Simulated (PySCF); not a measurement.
**tert-butyl formate (C5H10O2): runs on many settings**

Which settings matter for tert-butyl formate (C5H10O2) (`CC(C)(C)OC=O`), and how do bad ones show?

The runs use PySCF 2.14.0, with density-fitted response routines of our own; the level of theory stands in each step. All values are computed, except where a source is named. Atoms are numbered from 0 throughout.

### 1 Starting geometry

17 atoms, charge 0, multiplicity 1; geometry from: GFN2-xTB.

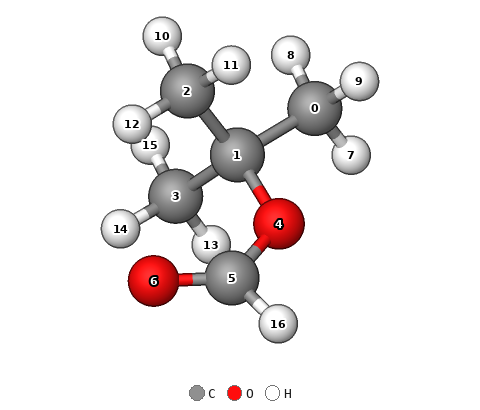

As it starts; carbon grey, oxygen red, hydrogen white, atoms numbered.

### 2 Nuclear shieldings: PBE0/pcSseg-1

The job: settings as JSON, then the geometry in Å.

```
{"job": {"kind": "nmr", "xc": "PBE0", "basis": "pcSseg-1"}, "charge": 0, "multiplicity": 1}
C     -0.862583     0.233852     1.524847
C     -0.156131     0.038272     0.184212
C     -0.718910    -1.175679    -0.552547
C     -0.262198     1.298244    -0.672996
O      1.234854    -0.200872     0.548131
C      2.152799    -0.413910    -0.364789
O      2.038985    -0.450228    -1.555500
H     -0.428842     1.077448     2.054865
H     -1.920093     0.420877     1.364685
H     -0.748023    -0.654803     2.139570
H     -1.780696    -1.031196    -0.731386
H     -0.582157    -2.074651     0.044668
H     -0.217076    -1.308386    -1.507116
H      0.198483     2.140558    -0.161158
H      0.235827     1.152190    -1.627675
H     -1.308737     1.526892    -0.854430
H      3.117498    -0.566577     0.156709
```

Level: GIAO PBE0/pcSseg-1 NMR shielding, non-relativistic, gas phase.

Started as:

```
OMP_NUM_THREADS=1 python probes_run.py task.json out
```

One launch serves the whole session: the jobs run in the order shown.

Output:

```text
coarse grid: 13808 points
cycle   1  E = -346.3541690431  dE =  9.234e-01  |g| = 9.030e-01  |ddm| = 3.423e+00
cycle   2  E = -346.0643896500  dE =  2.898e-01  |g| = 1.543e+00  |ddm| = 1.514e+00
cycle   3  E = -346.4963400574  dE = -4.320e-01  |g| = 2.919e-01  |ddm| = 1.098e+00
cycle   4  E = -346.5119656303  dE = -1.563e-02  |g| = 7.736e-02  |ddm| = 2.224e-01
cycle   5  E = -346.5128300752  dE = -8.644e-04  |g| = 2.740e-02  |ddm| = 5.023e-02
cycle   6  E = -346.5129809016  dE = -1.508e-04  |g| = 4.360e-03  |ddm| = 1.801e-02
cycle   7  E = -346.5129847647  dE = -3.863e-06  |g| = 8.887e-04  |ddm| = 3.882e-03
final grid: 132176 points
cycle   8  E = -346.5779173818  dE = -3.475e-05  |g| = 1.347e-02  |ddm| = 3.296e-02
cycle   9  E = -346.5778794699  dE =  3.791e-05  |g| = 1.975e-02  |ddm| = 2.050e-02
cycle  10  E = -346.5779521137  dE = -7.264e-05  |g| = 2.309e-03  |ddm| = 1.222e-02
cycle  11  E = -346.5779530862  dE = -9.726e-07  |g| = 5.173e-04  |ddm| = 1.579e-03
cycle  12  E = -346.5779531275  dE = -4.126e-08  |g| = 1.911e-04  |ddm| = 4.248e-04
cycle  13  E = -346.5779531346  dE = -7.158e-09  |g| = 3.381e-05  |ddm| = 1.582e-04
cycle  14  E = -346.5779531349  dE = -2.323e-10  |g| = 1.171e-05  |ddm| = 3.618e-05
converged SCF energy = -346.5779531349

GIAO shielding tensors (ppm)
atom      isotropic    diamagn.    paramagn.     s11        s22        s33       span
  0 C      154.297     247.880     -93.583    135.830    141.033    186.029     50.198
  1 C      105.385     244.909    -139.524     79.682     83.342    153.132     73.451
  2 C      159.613     250.232     -90.619    140.382    151.575    186.883     46.501
  3 C      159.580     250.239     -90.659    140.331    151.561    186.848     46.517
  4 O       84.632     403.154    -318.522    -69.092    132.892    190.096    259.189
  5 C       21.488     246.581    -225.093    -79.161     70.655     72.970    152.131
  6 O     -111.239     403.473    -514.712   -403.363   -216.287    285.933    689.295
  7 H       30.202      30.817      -0.614     26.640     28.081     35.885      9.245
  8 H       30.757      30.952      -0.195     27.395     28.596     36.278      8.883
  9 H       30.203      30.817      -0.614     26.642     28.080     35.886      9.244
 10 H       30.744      31.793      -1.049     27.246     28.463     36.524      9.277
 11 H       30.542      31.684      -1.142     27.173     28.151     36.302      9.129
 12 H       28.741      32.051      -3.309     23.741     28.716     33.767     10.026
 13 H       30.540      31.683      -1.144     27.176     28.145     36.298      9.121
 14 H       28.736      32.050      -3.314     23.736     28.712     33.759     10.022
 15 H       30.741      31.789      -1.048     27.242     28.461     36.519      9.277
 16 H       23.613      26.467      -2.854     18.505     23.578     28.756     10.251
```

It took 36 s on 1 thread of Arm Neoverse N1, shared host; peak memory 0.76 GiB.

Shifts follow as δ = σ(reference) − σ, with reference shieldings (ppm) from runs at the same level and on the same kind of geometry: ¹H TMS 31.72, ¹³C TMS 186.9, ¹⁷O H2O 336.1. The references are single molecules in the gas phase, so shifts against H2O, NH3, PH3, H3PO4 or CFCl3 are not on the usual liquid scales and can be off by tens of ppm. Atoms listed in one row are averaged.

```csv
atoms,environment,σ (ppm),δ (ppm),δ scaled to CDCl3
C5,ester carbonyl carbon,21.5,165.4,159.6
C1,fully substituted sp3 carbon bonded to O,105.4,81.5,77.7
"C0, C2, C3",methyl carbon,157.8,29.1,26.5
H16,hydrogen on an ester carbonyl carbon,23.61,8.10,7.75
"H7, H8, H9, H10, H11 and 4 more",hydrogen on a methyl carbon,30.13,1.58,1.60
O6,ester carbonyl oxygen,-111.2,447.3,–
O4,ester alkoxy oxygen,84.6,251.4,–
```

The scaled column applies a straight-line fit of computed shieldings to shifts measured in CDCl3 (root-mean-square error 0.16 ppm for H, 1.9 ppm for C).

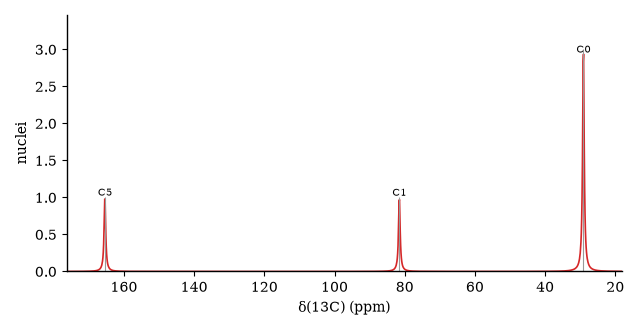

¹³C lines at the computed shifts, without couplings. Lines are broadened to a width of 0.55 ppm (Lorentzian).

Charges from the same density, by scheme (e):

| atoms | Mulliken | IAO | Hirshfeld | ESP fit |
| --- | --- | --- | --- | --- |
| C0, C2, C3 | -0.17 | -0.43 | -0.13 | -0.66 |
| C1 | -0.26 | 0.24 | 0.11 | 0.89 |
| O4 | -0.44 | -0.34 | -0.09 | -0.53 |
| C5 | 0.44 | 0.40 | 0.18 | 0.62 |
| O6 | -0.42 | -0.46 | -0.24 | -0.54 |

Hirshfeld charges:

C0 -0.12; C1 0.11; C2 -0.13; C3 -0.13; O4 -0.09; C5 0.18; O6 -0.24; H7 0.04; H8 0.05; H9 0.04; H10 0.05; H11 0.04; H12 0.04; H13 0.04; H14 0.04; H15 0.05; H16 0.05

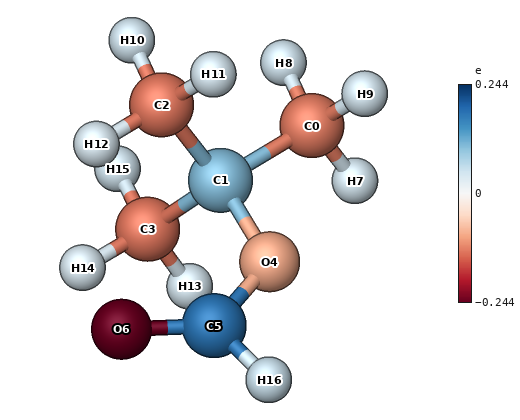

Hirshfeld charges, as colours on the atoms.

Mayer bond orders: C0–C1 1.03, C1–C2 1.02, C1–C3 1.02, C1–O4 0.75, O4–C5 1.17, C5–O6 1.93.

### 3 TDDFT and polarisability: PBE0/def2-SVPD

Settings changed since step 2:

```diff
@@ -1,2 +1,2 @@
-{"job": {"kind": "nmr", "xc": "PBE0", "basis": "pcSseg-1"}, "charge": 0, "multiplicity": 1}
+{"job": {"kind": "uv", "xc": "PBE0", "basis": "def2-SVPD", "nstates": 6, "ntriplets": 2}, "charge": 0, "multiplicity": 1}
 C     -0.862583     0.233852     1.524847
```

Method: TDDFT PBE0/def2-SVPD, vertical, gas phase, core orbitals frozen in the response.

Output:

```text
coarse grid: 13808 points
cycle   1  E = -346.1658088286  dE =  8.611e-01  |g| = 8.657e-01  |ddm| = 1.077e+01
cycle   2  E = -345.8695445324  dE =  2.963e-01  |g| = 1.519e+00  |ddm| = 3.444e+00
cycle   3  E = -346.3036313965  dE = -4.341e-01  |g| = 2.758e-01  |ddm| = 2.016e+00
cycle   4  E = -346.3180376252  dE = -1.441e-02  |g| = 7.573e-02  |ddm| = 4.456e-01
cycle   5  E = -346.3189238177  dE = -8.862e-04  |g| = 2.750e-02  |ddm| = 1.145e-01
cycle   6  E = -346.3190813172  dE = -1.575e-04  |g| = 3.809e-03  |ddm| = 7.939e-02
cycle   7  E = -346.3190844587  dE = -3.142e-06  |g| = 7.206e-04  |ddm| = 1.159e-02
final grid: 132176 points
cycle   8  E = -346.3827740941  dE = -4.571e-05  |g| = 1.245e-02  |ddm| = 3.351e-01
cycle   9  E = -346.3827403633  dE =  3.373e-05  |g| = 1.825e-02  |ddm| = 9.643e-02
cycle  10  E = -346.3828053494  dE = -6.499e-05  |g| = 2.117e-03  |ddm| = 3.704e-02
cycle  11  E = -346.3828061985  dE = -8.491e-07  |g| = 5.340e-04  |ddm| = 3.967e-03
cycle  12  E = -346.3828062451  dE = -4.659e-08  |g| = 2.000e-04  |ddm| = 8.872e-04
cycle  13  E = -346.3828062533  dE = -8.135e-09  |g| = 3.878e-05  |ddm| = 7.728e-04
cycle  14  E = -346.3828062536  dE = -3.266e-10  |g| = 1.277e-05  |ddm| = 1.356e-04
converged SCF energy = -346.3828062536

Static polarisability (au): isotropic 67.824, principal 61.776 66.577 75.120

Singlet excitations
state   eV       nm        f      main configurations
  1   5.8491    212.0   0.00165   H->L 0.98
  2   7.6757    161.5   0.00644   H->L+1 0.79, H-1->L 0.12
  3   8.0416    154.2   0.12991   H-1->L 0.82, H->L+1 0.10
  4   8.1749    151.7   0.00098   H-2->L 0.83, H-4->L 0.15
  5   8.2526    150.2   0.06470   H->L+2 0.88, H->L+1 0.09
  6   8.4113    147.4   0.01923   H-1->L+1 0.97

Triplet excitations (Tamm-Dancoff, eV): 5.2769 6.0505
```

It took 64 s on 1 thread of Arm Neoverse N1, shared host; peak memory 0.87 GiB.

Frontier orbitals and where they lie:

```
orbital      eV                       atoms
 HOMO−3  -10.10   C3 16 %, C2 16 %, O6 14 %
 HOMO−2   -9.61   C1 20 %, O4 18 %, C0 14 %
 HOMO−1   -8.85   O4 34 %, O6 23 %, C1 11 %
   HOMO   -8.05    O6 61 %, C5 12 %, O4 8 %
   LUMO    0.15   C5 40 %, O6 30 %, O4 18 %
 LUMO+1    0.63   C0 15 %, C2 12 %, C3 12 %
 LUMO+2    1.33  C5 22 %, H16 21 %, O4 16 %
```

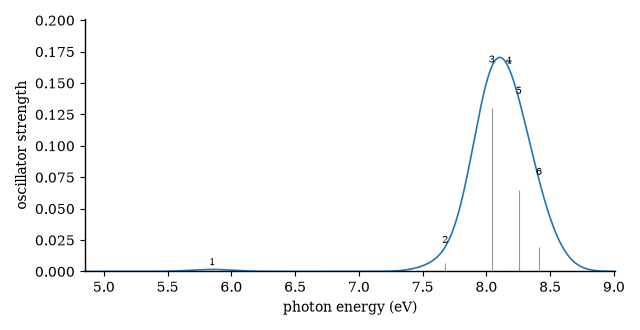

Absorption spectrum from the 6 singlet states computed; above the last one it falls off for lack of states. Lines are broadened to a width of 0.40 eV (Gaussian).

Further results of this job:

| property | computed |
| --- | --- |
| dipole moment (D) | 2.32 |
| polarisability (Å³) | 10.05 |
| HOMO–LUMO gap (eV) | 8.20 |
| −ε(HOMO) (eV) | 8.05 |

### 4 Shielding tensors: PBE0/6-31++G**

Settings changed since step 3:

```diff
@@ -1,2 +1,2 @@
-{"job": {"kind": "uv", "xc": "PBE0", "basis": "def2-SVPD", "nstates": 6, "ntriplets": 2}, "charge": 0, "multiplicity": 1}
+{"job": {"kind": "nmr", "xc": "PBE0", "basis": "6-31++G**", "pop": true}, "charge": 0, "multiplicity": 1}
 C     -0.862583     0.233852     1.524847
```

Level: GIAO PBE0/6-31++G** NMR shielding, non-relativistic, gas phase.

Output:

```text
coarse grid: 13808 points
cycle   1  E = -346.5383478148  dE =  9.203e-01  |g| = 8.636e-01  |ddm| = 4.091e+00
cycle   2  E = -346.2491029141  dE =  2.892e-01  |g| = 1.503e+00  |ddm| = 3.109e+00
cycle   3  E = -346.6771224305  dE = -4.280e-01  |g| = 2.793e-01  |ddm| = 2.252e+00
cycle   4  E = -346.6921628107  dE = -1.504e-02  |g| = 7.468e-02  |ddm| = 4.411e-01
cycle   5  E = -346.6930322952  dE = -8.695e-04  |g| = 2.759e-02  |ddm| = 1.036e-01
cycle   6  E = -346.6931929971  dE = -1.607e-04  |g| = 3.638e-03  |ddm| = 2.974e-02
cycle   7  E = -346.6931958960  dE = -2.899e-06  |g| = 7.254e-04  |ddm| = 7.794e-03
final grid: 132176 points
cycle   8  E = -346.6326891859  dE = -3.110e-05  |g| = 1.217e-02  |ddm| = 2.477e-01
cycle   9  E = -346.6326588624  dE =  3.032e-05  |g| = 1.748e-02  |ddm| = 4.025e-02
cycle  10  E = -346.6327206938  dE = -6.183e-05  |g| = 2.208e-03  |ddm| = 2.622e-02
cycle  11  E = -346.6327216324  dE = -9.386e-07  |g| = 5.157e-04  |ddm| = 3.408e-03
cycle  12  E = -346.6327216777  dE = -4.532e-08  |g| = 1.738e-04  |ddm| = 7.846e-04
cycle  13  E = -346.6327216837  dE = -6.009e-09  |g| = 3.529e-05  |ddm| = 4.519e-04
cycle  14  E = -346.6327216840  dE = -2.595e-10  |g| = 1.241e-05  |ddm| = 1.580e-04
converged SCF energy = -346.6327216840

GIAO shielding tensors (ppm)
atom      isotropic    diamagn.    paramagn.     s11        s22        s33       span
  0 C      167.183     243.406     -76.224    149.731    154.701    197.116     47.385
  1 C      119.881     249.499    -129.618     94.751    100.176    164.716     69.965
  2 C      172.242     247.312     -75.070    154.474    164.250    198.002     43.528
  3 C      172.212     247.315     -75.103    154.431    164.234    197.971     43.540
  4 O      110.469     395.298    -284.830    -29.112    152.163    208.355    237.467
  5 C       44.391     243.760    -199.369    -43.962     86.120     91.014    134.976
  6 O      -56.014     393.348    -449.362   -320.684   -150.581    303.224    623.908
  7 H       30.420      29.123       1.297     26.841     28.460     35.960      9.119
  8 H       30.869      30.005       0.864     27.527     28.757     36.323      8.795
  9 H       30.421      29.124       1.297     26.843     28.458     35.961      9.119
 10 H       30.862      31.052      -0.191     27.384     28.641     36.560      9.176
 11 H       30.701      30.413       0.288     27.293     28.452     36.358      9.065
 12 H       28.920      30.107      -1.187     23.872     28.971     33.918     10.047
 13 H       30.699      30.411       0.287     27.297     28.446     36.354      9.057
 14 H       28.915      30.102      -1.187     23.867     28.966     33.910     10.043
 15 H       30.858      31.048      -0.190     27.379     28.639     36.556      9.176
 16 H       23.582      26.258      -2.676     18.655     23.479     28.612      9.957
```

Wall time 40 s (1 thread of Arm Neoverse N1, shared host); peak memory 0.76 GiB.

Key values: δ C5 154.1, C1 78.6, C0 27.9, O6 394.1, H16 8.27, H7 1.56 ppm (means over like atoms).

### 5 Shielding tensors: BLYP/ANO-RCC-VDZP

Settings changed since step 4:

```diff
@@ -1,2 +1,2 @@
-{"job": {"kind": "nmr", "xc": "PBE0", "basis": "6-31++G**", "pop": true}, "charge": 0, "multiplicity": 1}
+{"job": {"kind": "nmr", "xc": "BLYP", "basis": "ANO-RCC-VDZP", "pop": false, "scf": {"diis": false, "max_cycle": 74}}, "charge": 0, "multiplicity": 1}
 C     -0.862583     0.233852     1.524847
```

Method: GIAO BLYP/ANO-RCC-VDZP NMR shielding, non-relativistic, gas phase.

Output:

```text
final grid: 132176 points
cycle   1  E = -346.7215780507  dE =  8.069e-01  |g| = 1.103e+00  |ddm| = 5.594e+00
cycle   2  E = -345.5794726157  dE =  1.142e+00  |g| = 2.532e+00  |ddm| = 3.877e+00
cycle   3  E = -344.0663373101  dE =  1.513e+00  |g| = 3.529e+00  |ddm| = 5.181e+00
cycle   4  E = -334.4762464406  dE =  9.590e+00  |g| = 4.870e+00  |ddm| = 1.231e+01
cycle   5  E = -286.6757819590  dE =  4.780e+01  |g| = 1.461e+01  |ddm| = 1.696e+01
cycle   6  E = -222.1758484472  dE =  6.450e+01  |g| = 1.542e+01  |ddm| = 2.488e+01
cycle   7  E = -149.9244648144  dE =  7.225e+01  |g| = 1.676e+01  |ddm| = 3.070e+01
cycle   8  E = -184.0764727343  dE = -3.415e+01  |g| = 1.720e+01  |ddm| = 4.220e+01
cycle   9  E = -123.1193585658  dE =  6.096e+01  |g| = 1.793e+01  |ddm| = 4.527e+01
cycle  10  E = -142.8351587720  dE = -1.972e+01  |g| = 1.789e+01  |ddm| = 4.641e+01
[... 54 cycles left out ...]
cycle  65  E = -13.6777824838  dE =  6.256e+01  |g| = 1.662e+01  |ddm| = 8.989e+01
cycle  66  E = -76.2395513228  dE = -6.256e+01  |g| = 1.609e+01  |ddm| = 8.989e+01
cycle  67  E = -13.6777824838  dE =  6.256e+01  |g| = 1.662e+01  |ddm| = 8.989e+01
cycle  68  E = -76.2395513228  dE = -6.256e+01  |g| = 1.609e+01  |ddm| = 8.989e+01
cycle  69  E = -13.6777824838  dE =  6.256e+01  |g| = 1.662e+01  |ddm| = 8.989e+01
cycle  70  E = -76.2395513228  dE = -6.256e+01  |g| = 1.609e+01  |ddm| = 8.989e+01
cycle  71  E = -13.6777824838  dE =  6.256e+01  |g| = 1.662e+01  |ddm| = 8.989e+01
cycle  72  E = -76.2395513228  dE = -6.256e+01  |g| = 1.609e+01  |ddm| = 8.989e+01
cycle  73  E = -13.6777824838  dE =  6.256e+01  |g| = 1.662e+01  |ddm| = 8.989e+01
cycle  74  E = -76.2395513228  dE = -6.256e+01  |g| = 1.609e+01  |ddm| = 8.989e+01
SCF not converged, last energy = -76.2395513228
```

Wall time 9.1 min (1 thread of Arm Neoverse N1, shared host); peak memory 0.5 GiB.

**What went wrong.** The SCF swings between two densities 62.56 Eh apart: plain iteration without DIIS overshoots. Cure: turn DIIS on. Numbers printed on the way are no properties of the molecule.

[end of part 1 of 2]
